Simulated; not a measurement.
# Magnons of one Mn layer on Rh(001)

One layer of Mn on Rh(001), with two substrate layers in the cell. Magnons computed with PBE, from exchange couplings between the atomic moments.

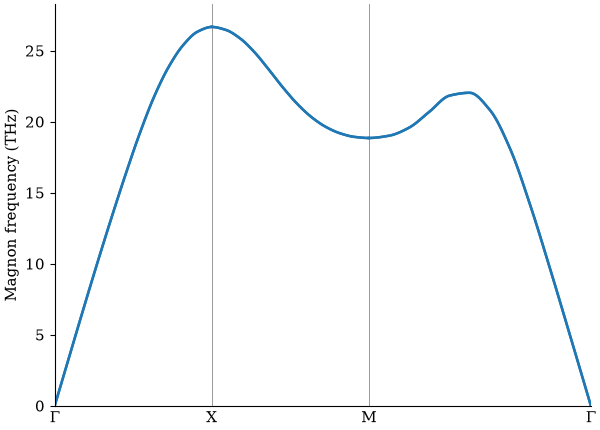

The order computed is antiferromagnetic, with moments of 3.61 μB on Mn. It is the lowest of the few orders that were tried for this material, which needn't be the order found in nature. Two branches, one for each magnetic atom of the cell and coinciding, reach up to 26.67 THz, at X. From Γ towards X the energy starts out roughly in proportion to the wavevector, as it should in an antiferromagnet. Spin–orbit coupling, which would open a small gap at Γ, and the damping by electron–hole excitations are left out. In a metal that damping can wash out the upper part of the spectrum.

This is a model film: the layers stand at the distances of touching spheres on the lattice of the substrate and weren't relaxed.

The run (SCF, exchange couplings and bands, from a saved state, PBE, spin-polarised, MnRh2, 6 atoms, k-mesh 7×14×1, cutoff 420 eV) took 7.2 min on 4 threads of Intel Xeon Platinum 8259CL at 2.50GHz (Skylake/Cascade Lake), shared host. The earlier runs whose files it reads are not counted.
